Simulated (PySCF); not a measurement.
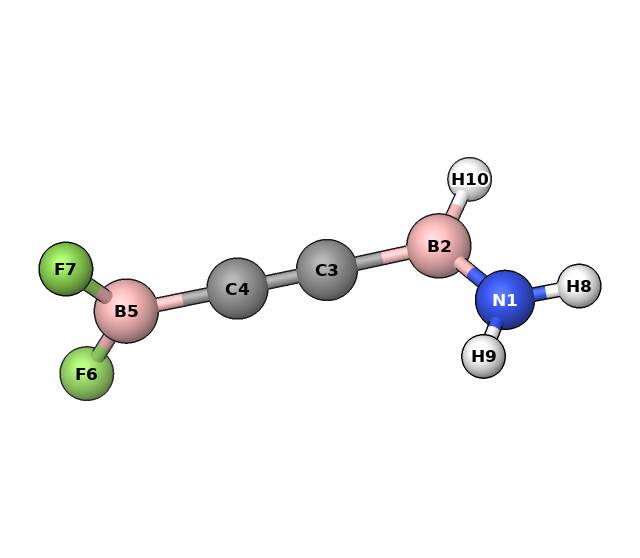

Computed geometry: PBE0-D3(BJ)/def2-SVP optimisation. No frequency run is at hand to confirm it as a minimum. Electric field gradients from the ground-state density, B3LYP/pcJ-0 (PySCF 2.14.0), non-relativistic apart from any core potentials.

Give the largest field-gradient component, the quadrupole coupling constant and the asymmetry for 14N at N1 (Q = 20.44 mb), 11B at B2 (Q = 40.59 mb), 11B at B5 (Q = 40.59 mb), 2H at H8 (Q = 2.86 mb), 2H at H9 (Q = 2.86 mb), 2H at H10 (Q = 2.86 mb).

```csv
atom,V_zz (a.u.),e²qQ/h (MHz),η
N1,−0.729,−3.50,0.53
B2,0.346,3.30,0.33
B5,0.258,2.46,0.77
H8,0.439,0.295,0.12
H9,0.433,0.291,0.12
H10,0.204,0.137,0.00
```

The B3LYP/pcJ-0 indirect spin-spin coupling run behind this (10 atoms in its input) took 11 s of wall time on one thread of Arm Neoverse V2, with a peak memory of 0.51 GiB. The host was shared with other jobs.
